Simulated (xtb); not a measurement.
# CH9GeOSi2 (SMILES [SiH3]O[SiH2][CH2][GeH2]) at GFN2-xTB

Aim: the vertical ionisation energy of CH9GeOSi2 at GFN2-xTB, from 2 runs. 

The results are computed with xtb 6.7.1.

### 1 The molecule

The species is CH9GeOSi2 (14 atoms), meant as a doublet with charge 0. SMILES: `[SiH3]O[SiH2][CH2][GeH2]`. Geometry: a GFN2-xTB relaxation, a rough one for these elements and not checked as a minimum. This is one conformer, not always the lowest.

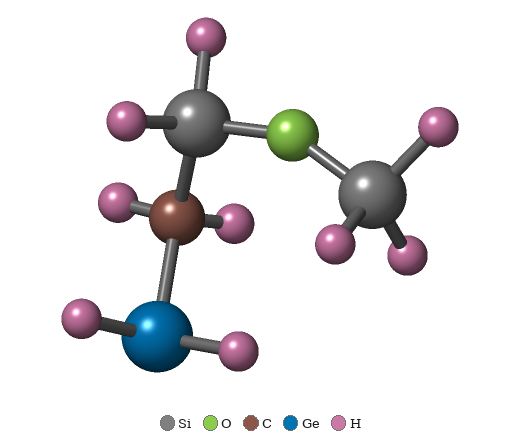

The structure, seen from a chosen angle (silicon grey, oxygen green, carbon brown, germanium blue, hydrogen pink).

### 2 Energy and forces at GFN2-xTB

Input file in.coord:

```
$coord angs
    -1.5834200    -0.3875400     1.5953900  Si
    -0.0715900    -0.7823300     1.1581500  O
     1.2499500    -0.6362100     0.2391600  Si
     0.7808400    -0.2579300    -1.5615500  C
     0.0021500     1.5817600    -1.7688600  Ge
    -1.5886200     1.0145400     2.0119000  H
    -2.4620400    -0.6129500     0.4461900  H
    -1.8626500    -1.3065200     2.6955900  H
     1.8733100    -1.9599500     0.3182200  H
     2.0793900     0.4237900     0.8107200  H
     0.0608500    -0.9886800    -1.9282800  H
     1.6644500    -0.3303400    -2.1941400  H
    -1.1734300     1.6986500    -0.7431800  H
     1.0308000     2.5437100    -1.0793100  H
$end
```

Launch:

```bash
$ xtb in.coord --grad --uhf 1 > run.log
```

The program printed:

```text
* xtb version 6.7.1
[...]
          :  # basis functions                  47          :
[...]
          :  # electrons                        31          :
[...]
          :  Hamiltonian                  GFN2-xTB          :
[...]
          :  net charge                          0          :
          :  unpaired electrons                  1          :
[...]
   *** convergence criteria satisfied after 15 iterations ***
[...]
         ::                     SUMMARY                     ::
         :::::::::::::::::::::::::::::::::::::::::::::::::::::
         :: total energy             -16.236722334138 Eh    ::
         :: gradient norm              0.000772259478 Eh/a0 ::
         :: HOMO-LUMO gap              3.610606822083 eV    ::
         ::.................................................::
         :: SCC energy               -16.369639557064 Eh    ::
         :: -> isotropic ES            0.045524885995 Eh    ::
         :: -> anisotropic ES          0.002435828705 Eh    ::
         :: -> anisotropic XC          0.002437957825 Eh    ::
         :: -> dispersion             -0.011465586410 Eh    ::
         :: repulsion energy           0.132917222926 Eh    ::
         :: add. restraining           0.000000000000 Eh    ::
         :: total charge              -0.000000000000 e     ::
         :::::::::::::::::::::::::::::::::::::::::::::::::::::
[...]
        16        1.0000           -0.3289107              -8.9501 (HOMO)
        17                         -0.1962234              -5.3395 (LUMO)
[...]
     #   Z          covCN         q      C6AA      α(0)
     1  14 Si       3.598     0.520    97.635    18.980
     2   8 O        1.540    -0.451    21.938     6.318
     3  14 Si       3.619     0.538    96.919    18.894
     4   6 C        3.603    -0.200    25.117     7.246
     5  32 Ge       2.777     0.131   218.176    28.781
     6   1 H        0.919    -0.091     5.270     3.590
     7   1 H        0.918    -0.094     5.349     3.617
     8   1 H        0.919    -0.088     5.146     3.548
     9   1 H        0.918    -0.086     5.088     3.528
    10   1 H        0.919    -0.087     5.135     3.544
    11   1 H        0.925     0.031     2.578     2.511
    12   1 H        0.925     0.024     2.676     2.558
    13   1 H        0.917    -0.070     4.619     3.362
    14   1 H        0.916    -0.076     4.795     3.425
[...]
molecular dipole:
                 x           y           z       tot (Debye)
 q only:       -0.060      -0.139      -0.036
   full:        0.056      -0.356      -0.188       1.033
molecular quadrupole (traceless):
[...]
          | TOTAL ENERGY              -16.236722334138 Eh   |
          | GRADIENT NORM               0.000772259478 Eh/α |
          | HOMO-LUMO GAP               3.610606822083 eV   |
           -------------------------------------------------
[...]
```

Standard error:

```text
normal termination of xtb
```

Run time: 0.054 s. Hardware: 1 thread of Intel Xeon Platinum 8259CL at 2.50GHz (Skylake/Cascade Lake), shared host.

### 3 The singlet cation, same level

Input file mol.xyz:

```xyz
14
CH9GeOSi2
Si    -1.58342    -0.38754     1.59539
O     -0.07159    -0.78233     1.15815
Si     1.24995    -0.63621     0.23916
C      0.78084    -0.25793    -1.56155
Ge     0.00215     1.58176    -1.76886
H     -1.58862     1.01454     2.01190
H     -2.46204    -0.61295     0.44619
H     -1.86265    -1.30652     2.69559
H      1.87331    -1.95995     0.31822
H      2.07939     0.42379     0.81072
H      0.06085    -0.98868    -1.92828
H      1.66445    -0.33034    -2.19414
H     -1.17343     1.69865    -0.74318
H      1.03080     2.54371    -1.07931
```

Launch:

```bash
$ xtb --grad --json --gfn 2 -c 1 -P 1 -- mol.xyz > run.log 2> xtb.err
```

The program printed:

```text
* xtb version 6.7.1
[...]
          :  # basis functions                  47          :
[...]
          :  # electrons                        30          :
[...]
          :  Hamiltonian                  GFN2-xTB          :
[...]
          :  net charge                          1          :
          :  unpaired electrons                  0          :
[...]
   *** convergence criteria satisfied after 20 iterations ***
[...]
         ::                     SUMMARY                     ::
         :::::::::::::::::::::::::::::::::::::::::::::::::::::
         :: total energy             -15.801571550679 Eh    ::
         :: gradient norm              0.078671833296 Eh/a0 ::
         :: HOMO-LUMO gap              0.520544833714 eV    ::
         ::.................................................::
         :: SCC energy               -15.934488773605 Eh    ::
         :: -> isotropic ES            0.112579013725 Eh    ::
         :: -> anisotropic ES         -0.003155899410 Eh    ::
         :: -> anisotropic XC          0.001124883111 Eh    ::
         :: -> dispersion             -0.009536034654 Eh    ::
         :: repulsion energy           0.132917222926 Eh    ::
         :: add. restraining           0.000000000000 Eh    ::
         :: total charge               1.000000000005 e     ::
         :::::::::::::::::::::::::::::::::::::::::::::::::::::
[...]
        15        1.9999           -0.5551043             -15.1052 (HOMO)
        16        0.0001           -0.5359746             -14.5846 (LUMO)
[...]
     #   Z          covCN         q      C6AA      α(0)
     1  14 Si       3.598     0.526    97.473    18.964
     2   8 O        1.540    -0.416    21.237     6.217
     3  14 Si       3.619     0.560    96.387    18.842
     4   6 C        3.603    -0.186    24.797     7.199
     5  32 Ge       2.777     0.282   214.038    28.507
     6   1 H        0.919    -0.054     4.183     3.199
     7   1 H        0.918    -0.054     4.195     3.203
     8   1 H        0.919    -0.016     3.347     2.861
     9   1 H        0.918     0.024     2.672     2.557
    10   1 H        0.919    -0.028     3.586     2.962
    11   1 H        0.925     0.110     1.698     2.037
    12   1 H        0.925     0.107     1.727     2.055
    13   1 H        0.917     0.076     2.020     2.223
    14   1 H        0.916     0.068     2.114     2.274
[...]
molecular dipole:
                 x           y           z       tot (Debye)
 q only:        0.287       0.675      -0.910
   full:        0.221       0.943      -2.012       5.675
molecular quadrupole (traceless):
[...]
          | TOTAL ENERGY              -15.801571550679 Eh   |
          | GRADIENT NORM               0.078671833296 Eh/α |
          | HOMO-LUMO GAP               0.520544833714 eV   |
           -------------------------------------------------
[...]
```

Standard error:

```text
normal termination of xtb
```

It took 0.054 s on 1 thread of Intel Xeon Platinum 8259CL at 2.50GHz (Skylake/Cascade Lake), shared host.

### 4 What came out

At GFN2-xTB:

```
                                          quantity          value
                   doublet CH9GeOSi2: total energy   -16.23672 Eh
                  doublet CH9GeOSi2: dipole moment         1.03 D
    doublet CH9GeOSi2: HOMO energy (partly filled)       -8.95 eV
                    doublet CH9GeOSi2: LUMO energy       -5.34 eV
              doublet CH9GeOSi2: dispersion energy  -30.10 kJ/mol
       doublet CH9GeOSi2: largest force on an atom     0.020 eV/Å
 doublet CH9GeOSi2: mean polarisability (D4 model)    109.9 bohr³
                      singlet cation: total energy   -15.80157 Eh
                       singlet cation: HOMO energy      -15.11 eV
                       singlet cation: LUMO energy      -14.58 eV
                     singlet cation: HOMO–LUMO gap        0.52 eV
                 singlet cation: dispersion energy  -25.04 kJ/mol
          singlet cation: largest force on an atom     2.370 eV/Å
    singlet cation: mean polarisability (D4 model)    103.1 bohr³
vertical ionisation energy (to the singlet cation)      11.841 eV
```

The vertical ionisation energy comes to 11.84 eV (1142 kJ/mol). Only the singlet of the ionised species was computed; a triplet could lie lower. No empirical shift is applied, and without it xTB methods put this difference several eV too high. Mulliken charges (singlet cation) run from -0.42 on O2 to +0.56 on Si3.
